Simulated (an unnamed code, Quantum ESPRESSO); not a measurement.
# Thickness dependence of honeycomb InSb, part 2 of 8

Aim: screening, gap and ionisation potential of honeycomb InSb against the number of layers.

Quantum ESPRESSO 7.5; plane-wave DFT, PBEsol, GBRV ultrasoft pseudopotentials; geometry by the unnamed code with PAW datasets.

So far: Set-up; Geometry from the unnamed code, 1 layer.

## Step 3: Ground state, 1 layer: no field

The zero-field run is the reference. tefield and dipfield are on already, so that all runs share k-points and boundary.

Level of this step: plane-wave DFT, PBEsol, GBRV ultrasoft pseudopotentials (Quantum ESPRESSO 7.5).

File n1.f0.in:

```
&control
  prefix = 'n1.f0'
  outdir = './out'
  pseudo_dir = './pseudo'
  calculation = 'scf'
  tprnfor = .true.
  tefield = .true.
  dipfield = .true.
/
&system
  ibrav = 0
  nat = 2
  ntyp = 2
  ecutwfc = 40
  ecutrho = 200
  occupations = 'smearing'
  smearing = 'fd'
  degauss = 0.004
  edir = 3
  emaxpos = 0.97
  eopreg = 0.04
  eamp = 0.0
  nbnd = 18
/
&electrons
  conv_thr = 1e-09
  mixing_beta = 0.4
  electron_maxstep = 120
  mixing_mode = 'plain'
/
ATOMIC_SPECIES
  Sb  121.7600  sb_pbesol_v1.4.uspp.F.UPF
  In  114.8180  in_pbesol_v1.4.uspp.F.UPF
CELL_PARAMETERS angstrom
  4.67344887622271 0.00000000000000 0.00000000000000
  -2.33672443811135 4.04732545009670 -0.00000000000000
  0.00000000000000 -0.00000000000000 17.75000000000000
ATOMIC_POSITIONS crystal
  Sb  0.666666666667 0.333333333333 0.478351124341
  In  0.333333333333 0.666666666667 0.521648875659
K_POINTS automatic
  6 6 1 0 0 0
```

On the command line:

```sh
> OMP_NUM_THREADS=1 mpirun -n 4 pw.x -nk 2 -in n1.f0.in > n1.f0.out
```

The log of the run:

```text
Program PWSCF v.7.5 starts
[citation notice left out]

     Parallel version (MPI & OpenMP), running on       4 processor cores
     Number of MPI processes:                 4
     Threads/MPI process:                     1

     MPI processes distributed on     1 nodes
[...]
Current dimensions of program PWSCF are:
     Max number of different atomic species (ntypx) = 10
     Max number of k-points (npk) =  40000
     Max angular momentum in pseudopotentials (lmaxx) =  4
     Presently no symmetry can be used with electric field

     K-points division:     npool     =       2
     R & G space division:  proc/nbgrp/npool/nimage =       2
     Subspace diagonalization in iterative solution of the eigenvalue problem:
     a serial algorithm will be used

     Parallelization info
     --------------------
     sticks:   dense  smooth     PW     G-vecs:    dense   smooth      PW
     Min         534     426    131                54074    38740    6649
     Max         535     433    134                54089    38741    6650
     Sum        1069     859    265               108163    77481   13299

     Using Slab Decomposition

     bravais-lattice index     =            0
     lattice parameter (alat)  =       8.8315  a.u.
     unit-cell volume          =    2265.6905 (a.u.)^3
     number of atoms/cell      =            2
     number of atomic types    =            2
     number of electrons       =        28.00
     number of Kohn-Sham states=           18
     kinetic-energy cutoff     =      40.0000  Ry
     charge density cutoff     =     200.0000  Ry
     scf convergence threshold =      1.0E-09
     mixing beta               =       0.4000
     number of iterations used =            8  plain     mixing
     Exchange-correlation= SLA  PW   PSX  PSC
                           (   1   4  10   8   0   0   0)

     celldm(1)=   8.831538  celldm(2)=   0.000000  celldm(3)=   0.000000
     celldm(4)=   0.000000  celldm(5)=   0.000000  celldm(6)=   0.000000

     crystal axes: (cart. coord. in units of alat)
               a(1) = (   1.000000   0.000000   0.000000 )
               a(2) = (  -0.500000   0.866025  -0.000000 )
               a(3) = (   0.000000  -0.000000   3.798052 )

     reciprocal axes: (cart. coord. in units 2 pi/alat)
               b(1) = (  1.000000  0.577350  0.000000 )
               b(2) = ( -0.000000  1.154701  0.000000 )
               b(3) = ( -0.000000  0.000000  0.263293 )

     PseudoPot. # 1 for Sb read from file:
     ./pseudo/sb_pbesol_v1.4.uspp.F.UPF
     Pseudo is Ultrasoft + core correction, Zval = 15.0
     Generated by new atomic code, or converted to UPF format
     Using radial grid of  891 points,  6 beta functions with:
                l(1) =   0
                l(2) =   0
                l(3) =   1
                l(4) =   1
                l(5) =   2
                l(6) =   2
     Q(r) pseudized with  8 coefficients,  rinner =    1.350   1.350   1.350
                                                       1.350   1.350

     PseudoPot. # 2 for In read from file:
     ./pseudo/in_pbesol_v1.4.uspp.F.UPF
     Pseudo is Ultrasoft + core correction, Zval = 13.0
     Generated by new atomic code, or converted to UPF format
     Using radial grid of  889 points,  6 beta functions with:
                l(1) =   0
                l(2) =   0
                l(3) =   1
                l(4) =   1
                l(5) =   2
                l(6) =   2
     Q(r) pseudized with  6 coefficients,  rinner =    1.400   1.400   1.400
                                                       1.400   1.400

     atomic species   valence    mass     pseudopotential
     Sb               15.00   121.76000     Sb( 1.00)
     In               13.00   114.81800     In( 1.00)

     No symmetry found

   Cartesian axes

     site n.     atom                  positions (alat units)
         1        Sb     tau(   1) = (   0.5000000   0.2886751   1.8168023  )
         2        In     tau(   2) = (  -0.0000000   0.5773503   1.9812493  )

     number of k points=    20  Fermi-Dirac smearing, width (Ry)=  0.0040
                       cart. coord. in units 2pi/alat
        k(    1) = (   0.0000000   0.0000000   0.0000000), wk =   0.0555556
        k(    2) = (   0.0000000   0.1924501   0.0000000), wk =   0.1111111
        k(    3) = (   0.0000000   0.3849002   0.0000000), wk =   0.1111111
        k(    4) = (   0.0000000  -0.5773503   0.0000000), wk =   0.0555556
        k(    5) = (   0.1666667   0.0962250   0.0000000), wk =   0.1111111
        k(    6) = (   0.1666667   0.2886751   0.0000000), wk =   0.1111111
        k(    7) = (   0.1666667   0.4811252   0.0000000), wk =   0.1111111
        k(    8) = (   0.1666667  -0.4811252   0.0000000), wk =   0.1111111
        k(    9) = (   0.1666667  -0.2886751   0.0000000), wk =   0.1111111
        k(   10) = (   0.1666667  -0.0962250   0.0000000), wk =   0.1111111
[...]
k(   20) = (  -0.5000000  -0.8660254   0.0000000), wk =   0.0555556

     Dense  grid:   108163 G-vectors     FFT dimensions: (  40,  40, 160)

     Smooth grid:    77481 G-vectors     FFT dimensions: (  36,  36, 135)

     Initial potential from superposition of free atoms

     starting charge      25.5000, renormalised to      28.0000

     negative rho (up, down):  7.744E-04 0.000E+00

     Adding external electric field

     Computed dipole along edir(3) :
        Dipole                0.5411 Ry au,          1.3752 Debye
        Dipole field          0.0030 Ry au,

        Potential amp.       -0.1933 Ry
        Total length         32.2009 bohr

     Starting wfcs are   18 randomized atomic wfcs

     Self-consistent Calculation

     iteration #  1     ecut=    40.00 Ry     beta= 0.40
     Davidson diagonalization with overlap
     ethr =  1.00E-02,  avg # of iterations =  9.1

     Adding external electric field

     Computed dipole along edir(3) :
        Dipole               -2.7075 Ry au,         -6.8817 Debye
        Dipole field         -0.0150 Ry au,

        Potential amp.        0.9671 Ry
        Total length         32.2009 bohr

     total energy              =    -316.09058473 Ry
     estimated scf accuracy    <       6.16451190 Ry

     iteration #  2     ecut=    40.00 Ry     beta= 0.40
[...]
Dipole               -0.2248 Ry au,         -0.5713 Debye
[...]
total energy              =    -317.43114513 Ry
     estimated scf accuracy    <       1.38772258 Ry

     iteration #  3     ecut=    40.00 Ry     beta= 0.40
[...]
negative rho (up, down):  2.072E-07 0.000E+00

[...]
Dipole               -0.4769 Ry au,         -1.2122 Debye
[...]
total energy              =    -317.70156186 Ry
     estimated scf accuracy    <       0.24380677 Ry

     iteration #  4     ecut=    40.00 Ry     beta= 0.40
[...]
negative rho (up, down):  7.237E-06 0.000E+00

[...]
Dipole               -0.0618 Ry au,         -0.1570 Debye
[...]
total energy              =    -317.72566470 Ry
     estimated scf accuracy    <       0.02879733 Ry

     iteration #  5     ecut=    40.00 Ry     beta= 0.40
[...]
negative rho (up, down):  6.881E-05 0.000E+00

[...]
Dipole                0.0984 Ry au,          0.2500 Debye
[...]
total energy              =    -317.72703878 Ry
     estimated scf accuracy    <       0.00356171 Ry

     iteration #  6     ecut=    40.00 Ry     beta= 0.40
[...]
negative rho (up, down):  1.202E-04 0.000E+00

[...]
Dipole                0.1142 Ry au,          0.2902 Debye
[...]
total energy              =    -317.72714046 Ry
     estimated scf accuracy    <       0.00042921 Ry

     iteration #  7     ecut=    40.00 Ry     beta= 0.40
[...]
negative rho (up, down):  1.626E-04 0.000E+00

[...]
Dipole                0.1294 Ry au,          0.3289 Debye
[...]
total energy              =    -317.72721400 Ry
     estimated scf accuracy    <       0.00006147 Ry

     iteration #  8     ecut=    40.00 Ry     beta= 0.40
[...]
negative rho (up, down):  2.692E-04 0.000E+00

[...]
Dipole                0.1304 Ry au,          0.3314 Debye
[...]
total energy              =    -317.72722815 Ry
     estimated scf accuracy    <       0.00000522 Ry

     iteration #  9     ecut=    40.00 Ry     beta= 0.40
[...]
negative rho (up, down):  2.718E-04 0.000E+00

[...]
Dipole                0.1290 Ry au,          0.3280 Debye
[...]
total energy              =    -317.72722847 Ry
     estimated scf accuracy    <       0.00000080 Ry

     iteration # 10     ecut=    40.00 Ry     beta= 0.40
[...]
negative rho (up, down):  2.911E-04 0.000E+00

[...]
Dipole                0.1295 Ry au,          0.3292 Debye
[...]
total energy              =    -317.72722860 Ry
     estimated scf accuracy    <       0.00000006 Ry

     iteration # 11     ecut=    40.00 Ry     beta= 0.40
[...]
negative rho (up, down):  2.932E-04 0.000E+00

[...]
Dipole                0.1295 Ry au,          0.3291 Debye
[...]
total energy              =    -317.72722864 Ry
     estimated scf accuracy    <          3.0E-09 Ry

     iteration # 12     ecut=    40.00 Ry     beta= 0.40
[...]
negative rho (up, down):  2.952E-04 0.000E+00

[...]
Dipole                0.1294 Ry au,          0.3290 Debye
[...]
End of self-consistent calculation

          k = 0.0000 0.0000 0.0000 (  9637 PWs)   bands (ev):

   -30.4265 -30.4265 -30.3909 -30.3909 -30.3907 -16.6414 -16.5795 -16.5795
   -16.5096 -16.5096 -11.7771  -4.8069  -2.5136  -2.5136  -1.8575   0.4201
     1.5813   1.5814

          k = 0.0000 0.1925 0.0000 (  9635 PWs)   bands (ev):

   -30.4267 -30.4262 -30.3910 -30.3908 -30.3905 -16.6369 -16.5851 -16.5785
   -16.5119 -16.5039 -11.5798  -5.2858  -3.5568  -2.8810  -0.6603   0.4716
     1.5191   2.2521

          k = 0.0000 0.3849 0.0000 (  9680 PWs)   bands (ev):

   -30.4270 -30.4256 -30.3912 -30.3908 -30.3901 -16.6298 -16.5944 -16.5775
   -16.5170 -16.4918 -11.0729  -6.7077  -3.4304  -3.3666  -0.8377   0.1014
     2.2631   3.1158

          k = 0.0000-0.5774 0.0000 (  9692 PWs)   bands (ev):

   -30.4272 -30.4254 -30.3913 -30.3907 -30.3899 -16.6282 -16.5971 -16.5773
   -16.5195 -16.4854 -10.7096  -7.4670  -3.6532  -3.0054  -1.2187  -0.2079
     2.8211   3.9134

          k = 0.1667 0.0962 0.0000 (  9635 PWs)   bands (ev):

   -30.4267 -30.4262 -30.3910 -30.3908 -30.3905 -16.6369 -16.5851 -16.5785
   -16.5119 -16.5039 -11.5798  -5.2858  -3.5568  -2.8810  -0.6603   0.4716
     1.5191   2.2521

          k = 0.1667 0.2887 0.0000 (  9659 PWs)   bands (ev):

   -30.4268 -30.4259 -30.3911 -30.3908 -30.3902 -16.6305 -16.5924 -16.5783
   -16.5152 -16.4956 -11.2214  -6.2775  -3.6582  -3.4303  -0.3266   0.8357
     1.4879   2.5316

[...]
the Fermi energy is    -2.1563 ev

!    total energy              =    -317.72722865 Ry
     estimated scf accuracy    <          2.1E-10 Ry
     smearing contrib. (-TS)   =      -0.00001311 Ry
     internal energy E=F+TS    =    -317.72721554 Ry

     The total energy is F=E-TS. E is the sum of the following terms:
     one-electron contribution =    -769.34485649 Ry
     hartree contribution      =     391.80010304 Ry
     xc contribution           =     -80.82258803 Ry
     ewald contribution        =     140.64003303 Ry
     electric field correction =       0.00009290 Ry

     convergence has been achieved in  12 iterations

     negative rho (up, down):  2.952E-04 0.000E+00

     Forces acting on atoms (cartesian axes, Ry/au):

     atom    1 type  1   force =     0.00000012    0.00000008    0.00601457
     atom    2 type  2   force =    -0.00000012   -0.00000008   -0.00601457

     Total force =     0.008506     Total SCF correction =     0.000029

[...]
=------------------------------------------------------------------------------=
   JOB DONE.
=------------------------------------------------------------------------------=
[key lines of the parts left out:]
Dipole field          0.0007 Ry au,
```

Hardware: 4 MPI ranks of Arm Neoverse V2, shared host.

Numbers from this step:

```
free energy                          : -4322.8992 eV
energy at zero smearing              : -4322.8991 eV
Fermi energy                         : -2.156 eV
dipole along the normal              : 0.06850 e·Å
valence top, on the run's zero       : -2.514 eV
conduction bottom, on the run's zero : -1.857 eV
gap by band count                    : 0.6561 eV
```

The run needed 12 iterations to bring the estimated error under 1e-09 Ry; the largest force on any atom, held or free, is 0.15 eV/Å.

## Step 4: Potential by pp.x, 1 layer

The vacuum level is read from the electrostatic potential (plot_num = 11), averaged over planes.

File n1.f0.pot.in:

```
&inputpp
  prefix = 'n1.f0'
  outdir = './out'
  filplot = 'n1.f0.pot.dat'
  plot_num = 11
/
```

On the command line:

```sh
> OMP_NUM_THREADS=1 mpirun -n 4 pp.x -in n1.f0.pot.in > n1.f0.pot.out
```

The log of the run:

```text
[banner, memory and clock lines left out]
Program POST-PROC v.7.5 starts

          URL

     ./out/n1.f0.save/

     IMPORTANT: XC functional enforced from input :
     Exchange-correlation= PBESOL
                           (   1   4  10   8   0   0   0)
     Any further DFT definition will be discarded
     Please, verify this is what you really want

     negative rho (up, down):  2.952E-04 0.000E+00

     Adding external electric field

     Computed dipole along edir(3) :
        Dipole                0.1294 Ry au,          0.3290 Debye
        Dipole field          0.0007 Ry au,

        Potential amp.       -0.0462 Ry
        Total length         32.2009 bohr

     Calling punch_plot, plot_num =  11

     Adding external electric field

     Computed dipole along edir(3) :
        Dipole                0.1294 Ry au,          0.3290 Debye
        Dipole field          0.0007 Ry au,

        Potential amp.       -0.0462 Ry
        Total length         32.2009 bohr

     Writing data to file  n1.f0.pot.dat
     Message from routine chdens:
     namelist plot not found or invalid, exiting
```

Read from the output:

| Property | Result |
| --- | --- |
| slope of the potential above | 7.69e-5 eV/Å |
| upper vacuum line continued to the top atoms, over the valence top | 4.551 eV |
| slope of the potential below | -5.43e-5 eV/Å |
| lower vacuum line continued to the bottom atoms, over the valence top | 5.206 eV |
| vacuum level at the upper face over the valence top of the mesh | 4.551 eV |
| vacuum level at the lower face over the valence top of the mesh | 5.206 eV |

Electrostatic potential energy of an electron, with the sawtooth; zero at the highest filled level of the SCF mesh. Table of potential energy, planar mean by z:

```
z (Å)  potential energy, planar mean (eV)
    0                                5.04
    1                                5.21
    2                                5.21
    3                                5.21
    4                                5.21
    5                                5.20
    6                                5.15
    7                                4.44
    8                               -3.58
    9                               -11.2
   10                              -0.117
   11                                4.23
   12                                4.53
   13                                4.55
   14                                4.55
   15                                4.55
   16                                4.55
   17                                4.55
```

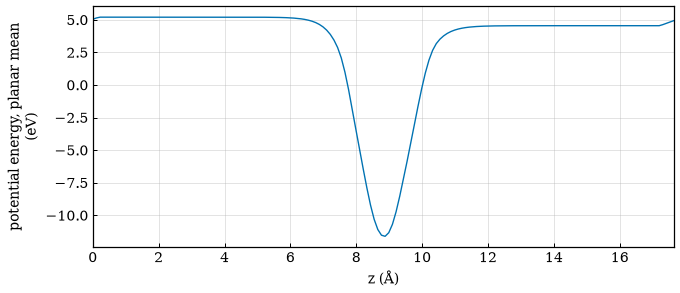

Potential energy, planar mean, plotted against z.

## Step 5: SCF with pw.x, 1 layer: field 0.1 V/Å

eamp is the field in Hartree atomic units (1 a.u. = 51.42 V/Å). With dipfield on, it is the field in the vacuum beside an isolated sheet. The run starts from the density of the one before.

n1.f1.in is the input of step 3 with these lines changed:

```diff
@@ -1,3 +1,3 @@
 &control
-  prefix = 'n1.f0'
+  prefix = 'n1.f1'
   outdir = './out'
@@ -21,3 +21,3 @@
   eopreg = 0.04
-  eamp = 0.0
+  eamp = 0.00194469
   nbnd = 18
@@ -29,2 +29,3 @@
   mixing_mode = 'plain'
+  startingpot = 'file'
 /
```

On the command line:

```sh
> cp -r out/n1.f0.save out/n1.f1.save
> OMP_NUM_THREADS=1 mpirun -n 4 pw.x -nk 2 -in n1.f1.in > n1.f1.out
```

The log of the run:

```text
[banner, memory and clock lines left out]
Program PWSCF v.7.5 starts
[...]
number of electrons       =        28.00
     number of Kohn-Sham states=           18
     kinetic-energy cutoff     =      40.0000  Ry
     charge density cutoff     =     200.0000  Ry
[...]
number of k points=    20  Fermi-Dirac smearing, width (Ry)=  0.0040
[...]
Dense  grid:   108163 G-vectors     FFT dimensions: (  40,  40, 160)
[...]
The initial density is read from file :
[...]
negative rho (up, down):  2.952E-04 0.000E+00
[...]
Starting wfcs are   18 randomized atomic wfcs
[...]
negative rho (up, down):  2.951E-04 0.000E+00
[...]
estimated scf accuracy    <       0.00270822 Ry
[...]
negative rho (up, down):  2.949E-04 0.000E+00
[...]
estimated scf accuracy    <       0.00322964 Ry
[...]
negative rho (up, down):  2.952E-04 0.000E+00
[...]
estimated scf accuracy    <       0.00000388 Ry
[...]
negative rho (up, down):  2.955E-04 0.000E+00
[...]
estimated scf accuracy    <       0.00000095 Ry
[...]
negative rho (up, down):  2.956E-04 0.000E+00
[...]
estimated scf accuracy    <       0.00000003 Ry
[...]
negative rho (up, down):  2.956E-04 0.000E+00
[...]
estimated scf accuracy    <          7.1E-09 Ry
[...]
negative rho (up, down):  2.956E-04 0.000E+00
[...]
Computed dipole along edir(3) :
        Dipole                0.2005 Ry au,          0.5097 Debye
        Dipole field          0.0011 Ry au,
        E field amplitude [Ha a.u.]:  1.9447E-03
        Potential amp.        0.0536 Ry
        Total length         32.2009 bohr
[...]
the Fermi energy is    -2.1476 ev
!    total energy              =    -317.72787049 Ry
     estimated scf accuracy    <          2.7E-10 Ry
     smearing contrib. (-TS)   =      -0.00001378 Ry
     internal energy E=F+TS    =    -317.72785671 Ry
[...]
one-electron contribution =    -769.34933321 Ry
     hartree contribution      =     391.80510359 Ry
     xc contribution           =     -80.82310318 Ry
     ewald contribution        =     140.64003303 Ry
     electric field correction =      -0.00055694 Ry
     convergence has been achieved in   7 iterations
     negative rho (up, down):  2.956E-04 0.000E+00
[...]
Total force =     0.008046     Total SCF correction =     0.000144
[...]
```

Hardware: 4 MPI ranks.

Numbers from this step:

| Item | Value |
| --- | --- |
| free energy | -4322.9079 eV |
| energy at zero smearing | -4322.9078 eV |
| Fermi energy | -2.148 eV |
| dipole along the normal | 0.1061 e·Å |
| valence top, on the run's zero | -2.501 eV |
| conduction bottom, on the run's zero | -1.852 eV |
| gap by band count | 0.6488 eV |

## Step 6: Electrostatic potential, 1 layer

File n1.f1.pot.in:

```
&inputpp
  prefix = 'n1.f1'
  outdir = './out'
  filplot = 'n1.f1.pot.dat'
  plot_num = 11
/
```

On the command line:

```sh
> OMP_NUM_THREADS=1 mpirun -n 4 pp.x -in n1.f1.pot.in > n1.f1.pot.out
```

Numbers from this step:

| Quantity | Value |
| --- | --- |
| slope of the potential above | 0.1001 eV/Å |
| upper vacuum line continued to the top atoms, over the valence top | 4.411 eV |
| slope of the potential below | 0.09993 eV/Å |
| lower vacuum line continued to the bottom atoms, over the valence top | 5.349 eV |

The slope in the vacuum is 0.100 eV/Å for an applied 0.10 V/Å, as it should be.

(Continued in part 3 of 8.)

[Logs are printed without paths, hosts, clocks, repeated set-up lines and the standing remarks that a program may print on its own settings, such as how far it seeks lower states.]

[Hosts, paths, dates, database ids (printed as entryN), source tags and the programs' standing remarks are cut or masked in the printed files.]

[Maps of the electrostatic potential energy from the unnamed code leave out the sawtooth potential of an applied field or a dipole correction, so their vacuum need not be flat; planar profiles and work functions include it.]
